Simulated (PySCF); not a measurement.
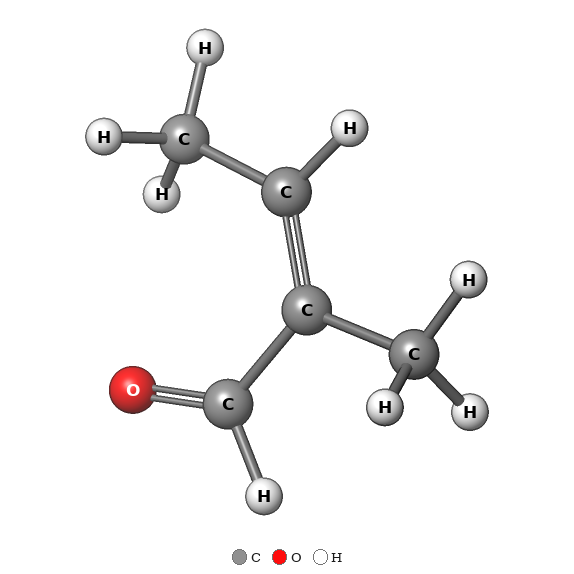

The geometry was computed by an optimisation with GFN2-xTB. No frequency run is at hand to confirm it as a minimum. Method: ωB97X-D/def2-SVPD, gas phase (PySCF 2.14.0). Excitations: vertical, linear response.

Predict the main results.

The species is C₅H₈O (`C/C=C(/C)C=O`).
- dipole moment: 2.84 D
- HOMO energy (Kohn–Sham orbital): −9.22 eV
- LUMO energy (Kohn–Sham orbital): 0.07 eV
- HOMO–LUMO gap: 9.29 eV
- mean static polarisability: 64.8 bohr³
- lowest vertical singlet excitation: 3.65 eV
- its oscillator strength: 0.001
- brightest of the 8 lowest singlets: 5.36 eV
- its oscillator strength: 0.22

The TDDFT wB97X-D/def2-SVPD run behind this (14 atoms in its input) took 25 s (wall time) on one thread (processor not recorded).
